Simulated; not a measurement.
# Amorphous Si₀.₂₅Ge₀.₇₅: density of states by PBEsol, PBE and r²SCAN

Amorphous Si₀.₂₅Ge₀.₇₅. The cell has 72 atoms. It was melted and quenched with a classical force field, then relaxed with PBE. The same atoms were then run with PBEsol, PBE and r²SCAN, each at the Γ point alone. Each curve has its zero at its own highest filled level.

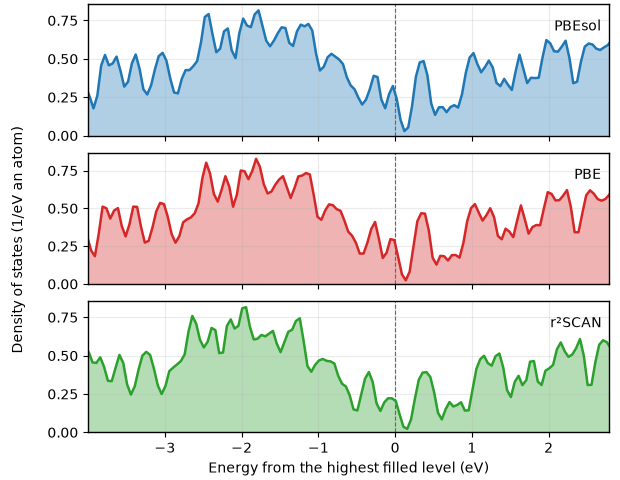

| functional | gap (eV) |
| --- | --- |
| PBEsol | 0.28 |
| PBE | 0.28 |
| r²SCAN | 0.29 |

From PBEsol to r²SCAN the gap grows by 0.01 eV, from 0.28 to 0.29 eV.

Unless a measurement is named, the values are calculated.

What the underlying runs cost (SCF and DOS, SiGe3, 72 atoms, k-mesh 1×1×1), all on 4 threads of Arm Neoverse V1, shared host:

| level | cutoff | wall time |
| --- | --- | --- |
| PBE | 420 eV | 52 s |
| r2SCAN | 500 eV | 1.8 min |
| PBEsol | 420 eV | 43 s |
